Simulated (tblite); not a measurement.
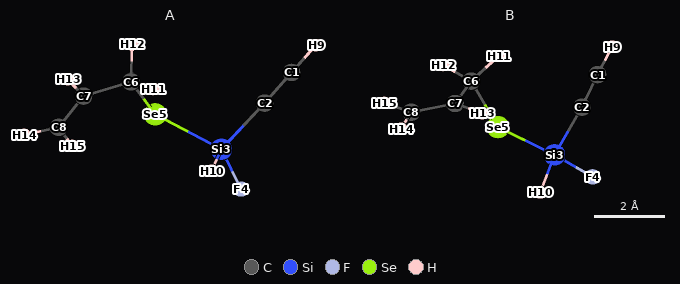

Two geometries of C5H7FSeSi, drawn at one scale. One is the start of a relaxation, the other its converged end. The picture is a ball-and-stick view, seen from a free direction.

Computed with GFN2-xTB geometry optimisation, gas phase in tblite 0.8.0. 

### Which one is relaxed?

Structure B is the relaxed one. The atom that moves furthest after the best rigid fit is H13 (2.39 Å). Largest moves by element: H 2.39 Å, C 1.42 Å, Se 0.85 Å, F 0.49 Å, Si 0.28 Å. Near-neighbour distances that change, for instance: Si3–F4 1.661 → 1.606 Å, Se5–C6 1.956 → 2.001 Å, C6–H12 1.121 → 1.090 Å, C8–H15 1.104 → 1.078 Å. Bond angles that change, for instance: Si3–Se5–C6 105.1° → 97.6°, F4–Si3–Se5 113.2° → 105.9°, Se5–Si3–H10 107.6° → 114.6°. Among other motions, groups turn about C6–C7 by about 105°, Se5–C6 by about 65°, Si3–Se5 by about 35°. The energy falls by 38.5 kJ/mol in 180 geometry steps.

Time and hardware: the GFN2-xTB geometry optimisation behind this (15 atoms in its input) took 2.3 s of wall time on one thread of Arm Neoverse N1, with a peak memory of 0.18 GiB. The host was shared, so the time is rough.
